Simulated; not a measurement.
# H-BN-H chair monolayer in a perpendicular field, part 2 of 2

Wanted: the out-of-plane response of the H-BN-H chair monolayer. A positive field points along +c.

Plane-wave DFT, PBE-D3(BJ), built-in PAW (set soft_1); PAW set soft_1.

So far. Step 2 (Relaxing the slab): The lattice constant a goes from 2.557 to 2.583 Å.

**3. Atoms held, field 0**

A sawtooth potential applies the field, turning back in the middle of the vacuum. With the dipole correction the typed value is the field outside the slab. The induced dipole is small, so the SCF threshold is tight.

The cell differs from the one that the last finished run ended in (c 36.387 → 20.748 Å).

Contents of input.yaml:

```yaml
crystal:
  lattice:
    - [2.5831506808, 0.0, 0.0]
    - [-1.2915753404, 2.2370741114, 0.0]
    - [0.0, 0.0, 20.747510719]
  atoms:
    - { symbol: H, position: [0.6666666667, 0.3333333333, 0.4337869792] }
    - { symbol: "N", position: [0.6666666667, 0.3333333333, 0.4836446413] }
    - { symbol: B, position: [0.3333333333, 0.6666666667, 0.5085067924] }
    - { symbol: H, position: [0.3333333333, 0.6666666667, 0.5662130208] }
kpoints:
  mp_grid: { grid: [18, 18, 1] }
  band_path:
    path: [[0, 0, 0], [0.5, 0, 0], [0.33333333, 0.33333333, 0], [0, 0, 0]]
    npoints: 16
hamiltonian:
  xc: pbe
  dispersion: d3bj
  pseudopotentials: { kind: paw, paw: { folder: soft_1 } }
scf:
  occupations: { method: fermi_dirac, width: 0.02585 }
  convergence: { dr2_threshold: 1.0e-10 }
efield:
  axis: 3
  dipole_correction: true
  ramp_position: 0.97
  ramp_width: 0.06
  amplitude: 0
output:
  dos: { projected: true, e_range: [-6, 5] }
  write_potential: true
  write_density: true
  volumetric_format: npy
  elf: true
```

Launch:

```sh
$ dft run input.yaml --threads 2 --pin off --max-ram 3072MiB --backend cpu --events-out ev --progress --plain --runs-dir out
```

Numbers of over 12 decimals in the logs are rounded to 6 here.

Log:

```text
[...]
Crystal: 4 atoms, lattice volume = 119.894 Å³
Basis set: ecut = 420 eV, 2415 PW (Γ)
Bands: 9, of which v1, the nominal top of the filled ones, is band 5 counted from 1 (4 counted from 0)
Symmetry: 6 space group operations
[...]
k-points: 37 of 324 (time reversal used)
[...]
SCF iter   1: F=—  HF=-576.194393 eV  |F-HF|=—  |Δ(HF+E_count)|=         —  Δρ=6.62e-2  dr2=6.33e0  ethr=3.10e-3  p=0.000 e·Å  D=3.21e-7 V/Å  ΔV_dip=-0.00 eV  dr2_dipole=1.85e-1  V_vac-E_F(+/−)=7.87/7.87 eV  ⟨swp⟩=6.9  Hψ=2870  notcnv=0
efield: sawtooth ramp at fractional position 0.9700 (set: `efield.ramp_position`, or a place that a band, a saddle search or an elastic batch's reference lends), width 0.0600; the density the first Hamiltonian is built on has a dipole p = 0.000 e·Å; the dipole correction subtracts the counter field D = 3.21e-7 V/Å, which shifts the + side's vacuum level by -0.00 eV against the − side's; the planar-averaged density in the ramp window peaks in size at 6.0e-6 e/Å³
[...]
SCF iter   2: F=—  HF=-574.457253 eV  |F-HF|=—  |Δ(HF+E_count)|=    1.74e0  Δρ=3.49e-2  dr2=1.68e0  ethr=3.10e-3  p=-0.247 e·Å  D=-3.73e-1 V/Å  ΔV_dip=7.74 eV  dr2_dipole=1.96e-1  V_vac-E_F(+/−)=9.18/1.44 eV  ⟨swp⟩=5.7  Hψ=1397  notcnv=0
[...]
SCF iter  11: F=-574.026786 eV  HF=-574.026786 eV  |F-HF|=4.09e-12  |Δ(HF+E_count)|=  2.51e-10  Δρ=1.30e-7  dr2=1.52e-11  ethr=1.00e-12  p=-0.142 e·Å  D=-2.14e-1 V/Å  ΔV_dip=4.44 eV  dr2_dipole=7.89e-13  V_vac-E_F(+/−)=6.77/2.33 eV  ⟨swp⟩=5.2  Hψ=1885  notcnv=0
SCF 1 converged in 11 iterations: F = -574.026786 eV  dr2 = 1.52e-11
[...]
NSCF: frozen V_eff on 49 k-points
efield: sawtooth ramp at fractional position 0.9700 (kept from the solve that this one continues, or follows in the run), width 0.0600; the density the first Hamiltonian is built on has a dipole p = -0.142 e·Å; the dipole correction subtracts the counter field D = -2.14e-1 V/Å, which shifts the + side's vacuum level by +4.44 eV against the − side's; the planar-averaged density in the ramp window peaks in size at 8.3e-6 e/Å³
[...]
SCF converged after 11 iterations
Free energy (F): -574.026786 eV
[...]
Internal energy: -574.026786 eV  (E = F + TS)
E sigma→0 (E₀):  -574.026786 eV
Fermi energy:    -2.724852 eV
Dipole field:    D = -0.213990 V/Å  (p = -0.141784 e·Å, saw-weighted, corrected)
Work function:   Φ+ = 6.7683 eV   Φ− = 2.3286 eV
Levels:          The Fermi level and band energies are counted from a zero that moves with the ramp; work functions are not
[...]
--- Band table (eV; the first three rows and the last of 37) ---
[...]
```

Wall time 5.8 s (2 threads of Arm Neoverse V1, shared host); peak memory 0.37 GiB.

In the SCF lines HF is the Harris–Foulkes energy and dr2 the Hartree energy of the density residual, in eV; the loop may stop once dr2 is under the threshold and the program's other checks hold. Hψ counts applications of the Hamiltonian.

This step gave:

```
gap on the k-mesh                  : 2.847 eV
dipole along the normal            : -0.1418 e·Å
gap along the path                 : 2.847 eV
smallest direct gap along the path : 2.847 eV
step between the vacuum levels     : 4.440 eV
ionisation energy, upper face      : 8.198 eV
electron affinity, upper face      : 5.351 eV
ionisation energy, lower face      : 3.758 eV
gap, the smaller of path and mesh  : 2.847 eV
```

Running mean over a fixed 2.7 Å (it still follows the layers) of the planar mean; the ramp of the sawtooth is left out. Electron's electrostatic potential energy less the Fermi level against z:

```tsv
z (Å)	electron's electrostatic potential energy less the Fermi level (eV)
3	2.33
4	2.33
5	2.33
6	2.32
7	2.22
8	1.21
9	-3.27
10	-6.17
11	-4.35
12	2.69
13	5.89
14	6.73
15	6.77
16	6.77
17	6.77
```

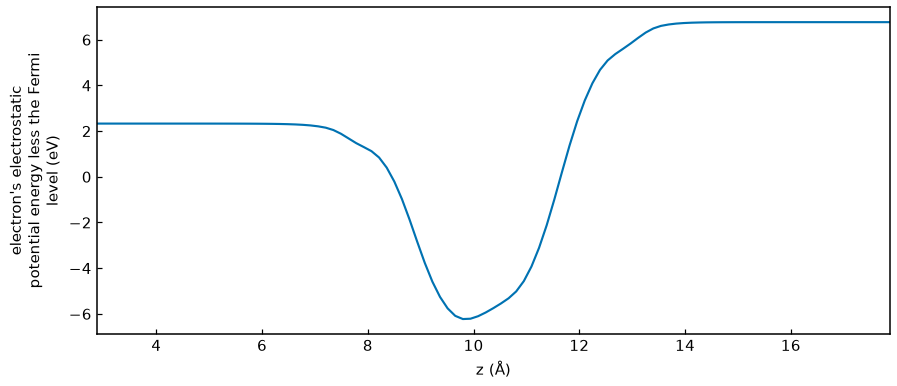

Electron's electrostatic potential energy less the Fermi level against z.

The density of states has structure finer than the step of the table below, so its rows give means over 0.5 eV, whole bins alone (the curve runs from -6 to 3.4 eV). Peaks (eV: height): -2.72: 1.81, -2.09: 11.0.

Density of states against energy, zero at the Fermi level of the run, which the smearing sets inside the gap; means over each step:

```tsv
energy (eV)	density of states (states/eV a cell)
-5.5	0.485
-5.0	0.522
-4.5	0.596
-4.0	0.849
-3.5	0.740
-3.0	0.797
-2.5	1.34
-2.0	3.11
-1.5	0.186
-1.0	0
-0.5	0
0.0	0
0.5	0
1.0	0
1.5	0.182
2.0	0.303
2.5	0.312
3.0	0.504
```

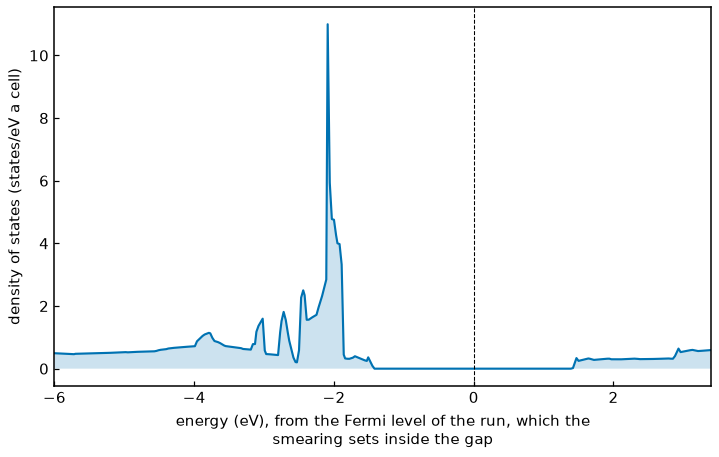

Density of states, plotted against energy.

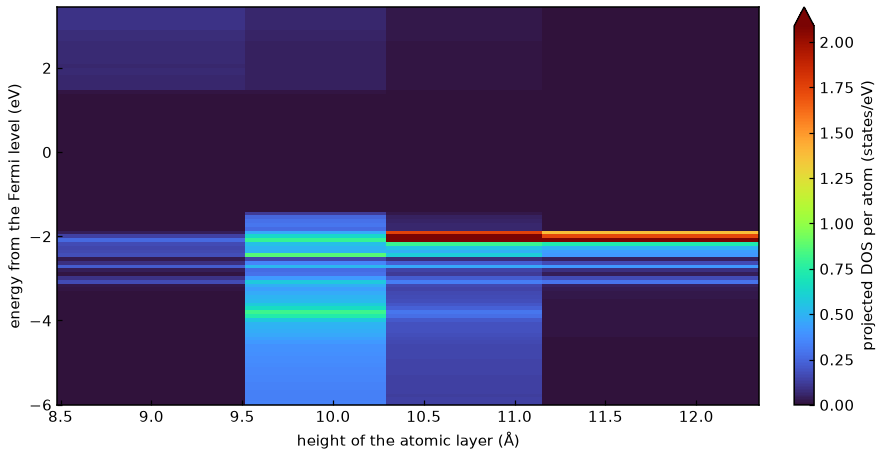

Projected DOS per atom over height of the atomic layer and energy from the Fermi level. Layers: H N B H from below.

Electronic bands along the path, in eV, zero at the Fermi level of the run, which the smearing sets inside the gap:

```tsv
point	band 2	band 3	band 4	band 5	band 6	band 7	band 8	band 9
Γ	-9.68	-3.13	-1.43	-1.43	1.42	2.86	4.30	5.97
M	-9.21	-6.98	-3.78	-2.10	6.02	7.36	8.16	9.67
K	-7.94	-7.34	-6.52	-1.86	7.44	8.06	9.54	10.72
Γ	-9.68	-3.13	-1.43	-1.43	1.42	2.86	4.30	5.97
```

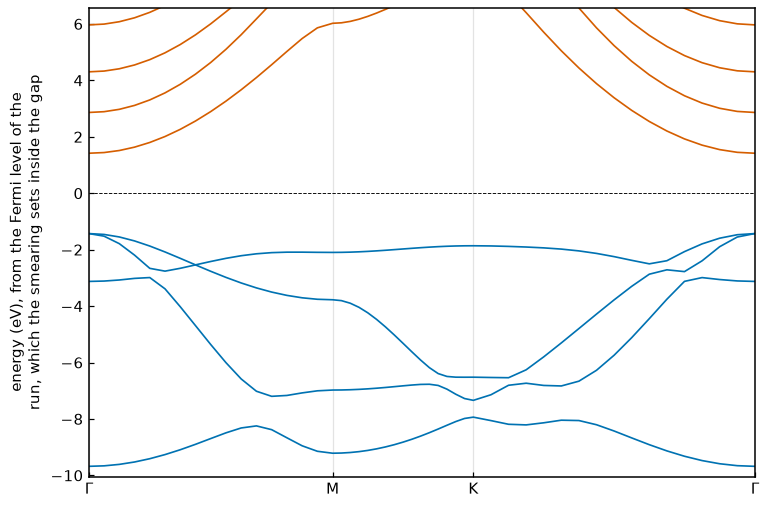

Electronic bands along the path; lines of filled and empty bands in two colours.

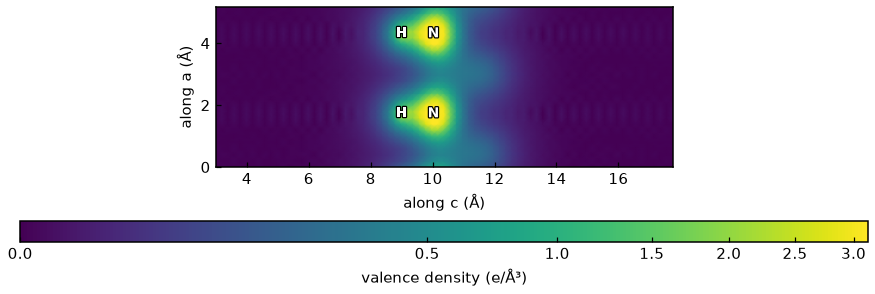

Valence density in the ca plane at fractional y = 0.333, with atoms of H and N within 0.2 Å of it. It is the smooth field of the valence electrons, not physical close to the nuclei. The colour scale is stretched toward low values. The far vacuum is left out of the map.

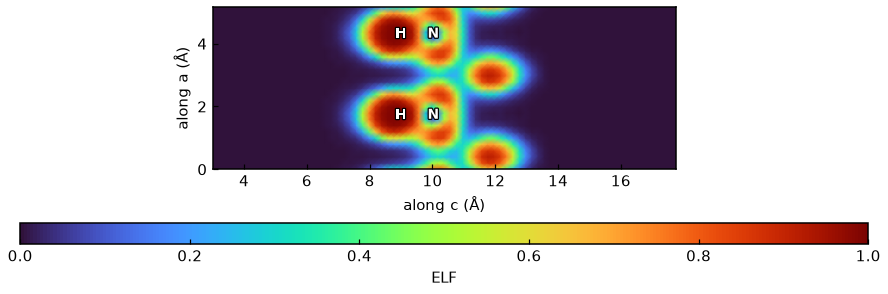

ELF in the ca plane at fractional y = 0.333, with atoms of H and N within 0.2 Å of it. It is the smooth field of the valence electrons, not physical close to the nuclei. The far vacuum is left out of the map.

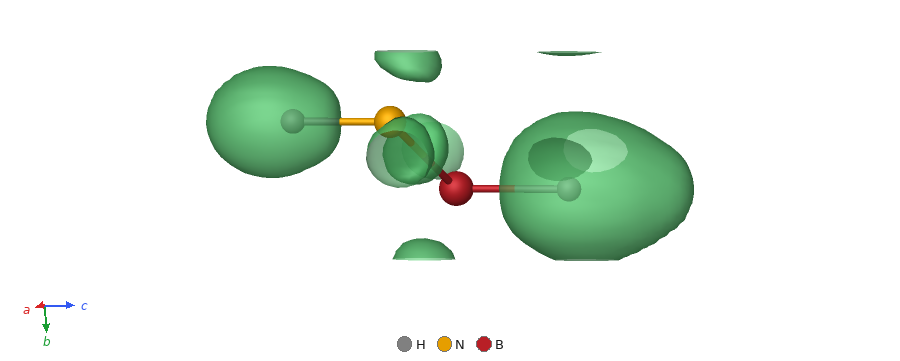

Surface of ELF = 0.85.

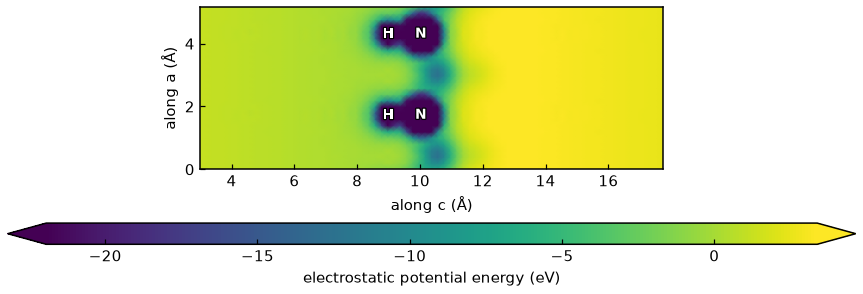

Electrostatic potential energy in the ca plane at fractional y = 0.333, with atoms of H and N within 0.2 Å of it. With pseudopotentials it is smooth inside the atoms' cores, unlike the true potential. The far vacuum is left out of the map.

The gap is 2.85 eV, with the valence edge 8.20 eV and the conduction edge 5.35 eV under the upper vacuum level.

**4. Atoms held, field 0.1 V/Å**

input.yaml: that of step 3 with these lines changed.

```diff
@@ -25,7 +25,6 @@
   dipole_correction: true
-  ramp_position: 0.97
-  ramp_width: 0.06
-  amplitude: 0
+  ramp_position: 0.9041
+  ramp_width: 0.1918
+  amplitude: 0.1
 output:
-  dos: { projected: true, e_range: [-6, 5] }
   write_potential: true
@@ -33,2 +32 @@
   volumetric_format: npy
-  elf: true
```

Log:

```text
[...]
Crystal: 4 atoms, lattice volume = 119.894 Å³
Basis set: ecut = 420 eV, 2415 PW (Γ)
Bands: 9, of which v1, the nominal top of the filled ones, is band 5 counted from 1 (4 counted from 0)
Symmetry: 6 space group operations
[...]
k-points: 37 of 324 (time reversal used)
[...]
Free energy (F): -574.013158 eV
[...]
Internal energy: -574.013158 eV  (E = F + TS)
E sigma→0 (E₀):  -574.013158 eV
Fermi energy:    -2.824897 eV
Dipole field:    D = -0.197344 V/Å  (p = -0.130755 e·Å, saw-weighted, corrected)
Work function:   not extracted (applied field tilts the vacuum); planar V_es + V_field profile in the machine report
[...]
--- Band table (eV; the first three rows and the last of 37) ---
[...]
[key lines of the parts left out:]
SCF converged after 11 iterations
```

Run time: 6 s. Hardware: 2 threads; peak memory 0.34 GiB.

The dipole is -0.131 e·Å, 0.0110 e·Å from its value without field, and the gap 2.677 eV.

**5. Single point, field -0.1 V/Å**

input.yaml: that of step 4 with these lines changed.

```diff
@@ -27,3 +27,3 @@
   ramp_width: 0.1918
-  amplitude: 0.1
+  amplitude: -0.1
 output:
```

Log:

```text
[...]
Crystal: 4 atoms, lattice volume = 119.894 Å³
Basis set: ecut = 420 eV, 2415 PW (Γ)
Bands: 9, of which v1, the nominal top of the filled ones, is band 5 counted from 1 (4 counted from 0)
Symmetry: 6 space group operations
[...]
k-points: 37 of 324 (time reversal used)
[...]
Free energy (F): -574.041512 eV
[...]
Internal energy: -574.041512 eV  (E = F + TS)
E sigma→0 (E₀):  -574.041512 eV
Fermi energy:    -2.633390 eV
Dipole field:    D = -0.230514 V/Å  (p = -0.152732 e·Å, saw-weighted, corrected)
Work function:   not extracted (applied field tilts the vacuum); planar V_es + V_field profile in the machine report
[...]
--- Band table (eV; the first three rows and the last of 37) ---
[...]
[key lines of the parts left out:]
SCF converged after 11 iterations
```

Wall time 5.8 s (2 threads); peak memory 0.34 GiB.

The dipole is -0.153 e·Å, -0.0109 e·Å from its value without field, and the gap 3.003 eV.

**6. Response, atoms held**

This step: plane-wave DFT, PBE-D3(BJ), built-in PAW (set soft_1); response to a field along the normal, atoms held; PAW set soft_1.

The dipoles give the slope, and the difference of two potentials shows where the field is screened.

Numbers from this step:

```yaml
equivalent_conductor_thickness_p_eps_0ae: 3.441 Å
distance_between_the_outer_atoms: 2.748 Å
```

Table of dipole of the cell by applied field:

```tsv
applied field (V/Å)	dipole of the cell (e·Å)
-0.1000	-0.153
0.0000	-0.142
0.1000	-0.131
```

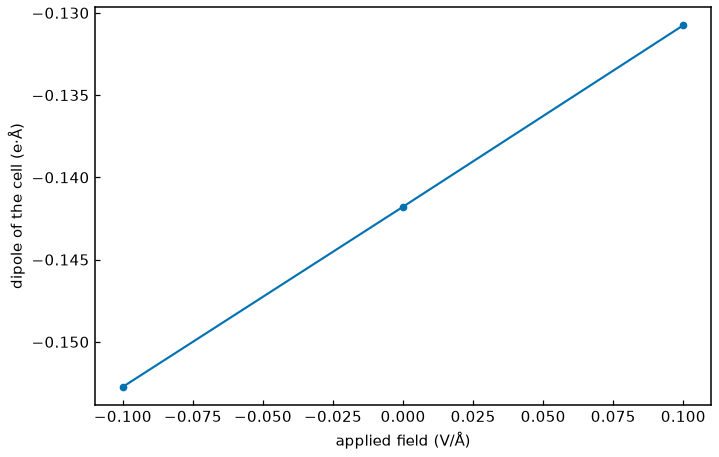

Dipole of the cell against applied field.

Local field over the applied field, running mean. From the potentials at -0.1 and 0.1 V/Å; running mean over 2.5 Å. The local field over applied field by z:

```tsv
z (Å)	local field over applied field
4.5	0.999
5.0	0.998
5.5	0.994
6.0	0.985
6.5	0.964
7.0	0.916
7.5	0.820
8.0	0.668
8.5	0.501
9.0	0.339
9.5	0.216
10.0	0.162
10.5	0.153
11.0	0.213
11.5	0.346
12.0	0.499
12.5	0.646
13.0	0.810
13.5	0.924
14.0	0.975
14.5	0.993
15.0	0.998
15.5	1.000
16.0	1.000
16.5	1.000
```

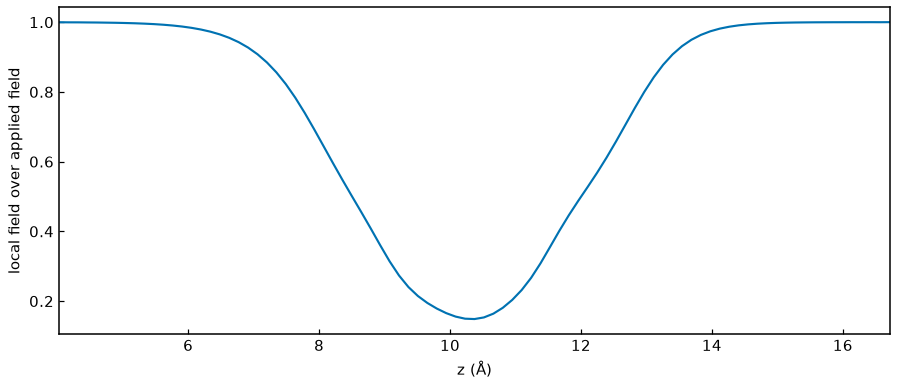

Local field over applied field against z.

The induced electron density oscillates, so the rows of the table below give means over windows of 0.5 Å about each position, cut where the curve ends. Its maxima inside the range that stand out by 2 % of the span (Å: e/Å³ per V/Å): 8.64: 0.00370, 9.94: 0.00216, 11.09: 0.00188. Its minima: 9.65: -5.0e-4, 10.52: -0.00359, 11.96: -0.00430.

Electrons, planar mean, per unit field. Induced electron density against z; means over each step:

```tsv
z (Å)	induced electron density (e/Å³ per V/Å)
4.5	3.8e-6
5.0	1.1e-5
5.5	2.9e-5
6.0	7.6e-5
6.5	1.9e-4
7.0	4.4e-4
7.5	9.9e-4
8.0	0.00205
8.5	0.00335
9.0	0.00251
9.5	-6.4e-5
10.0	0.00111
10.5	-0.00252
11.0	9.6e-4
11.5	-8.3e-4
12.0	-0.00398
12.5	-0.00271
13.0	-0.00111
13.5	-3.6e-4
14.0	-1.1e-4
14.5	-2.8e-5
15.0	-7.3e-6
15.5	-1.7e-6
16.0	-4.0e-7
```

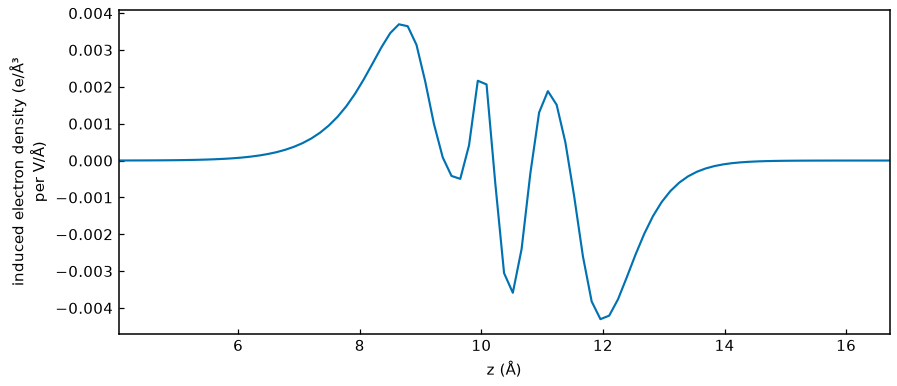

Induced electron density against z.

The smaller of the gaps on the path and on the k-mesh, counted as 0 under 0.03 eV; in a wide-gap layer a fall can come from a state in the tilted vacuum. Gap against applied field:

```tsv
applied field (V/Å)	gap (eV)
-0.1000	3.00
0.0000	2.85
0.1000	2.68
```

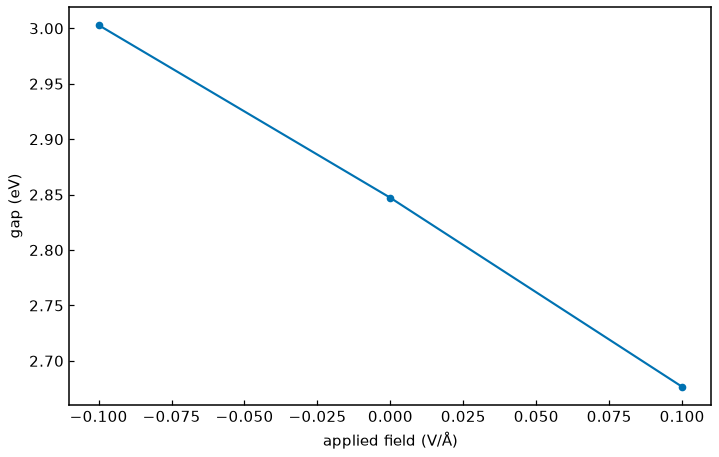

Gap, plotted against applied field.

By hand: between -0.1 and 0.1 V/Å the dipole changes by 0.02198 e·Å, a slope of 0.1099 e·Å²/V. A perfect conductor of thickness t has p = ε₀AEt, so t = 180.95 × 0.1099 / 5.779 = 3.44 Å (e/ε₀ = 180.95 V·Å, A in Å²).

The induced dipole is that of a conductor 3.44 Å thick.

**7. Outcome**

```yaml
gap_without_field: 2.85 eV
ionisation_energy_upper_face: 8.20 eV
electron_affinity_upper_face: 5.35 eV
step_between_the_vacuum_levels: 4.44 eV
equivalent_conductor_thickness_atoms_held: 3.44 Å
```

The induced dipole equals that of a perfect conductor 3.44 Å thick, while the outer atoms lie 2.75 Å apart; an out-of-plane ε follows only once a thickness t is chosen, by 1 − 1/ε = 3.44 Å / t. The two faces differ: the vacuum level above lies 4.44 eV higher than the one below. The gap goes from 2.85 eV to 3.00 eV at -0.1 V/Å. With the field reversed the gap is 2.68 eV at 0.1 V/Å. Semilocal functionals give gaps that are too small, and excitons are not included.

[Logs are printed without paths, hosts, clocks, repeated set-up lines and the standing remarks that a program may print on its own settings, such as how far it seeks lower states.]

[Hosts, paths, dates, database ids (printed as entryN), source tags and the programs' standing remarks are cut or masked in the printed files.]

[Maps of the electrostatic potential energy from the program leave out the sawtooth potential of an applied field or a dipole correction, so their vacuum need not be flat; planar profiles and work functions include it.]
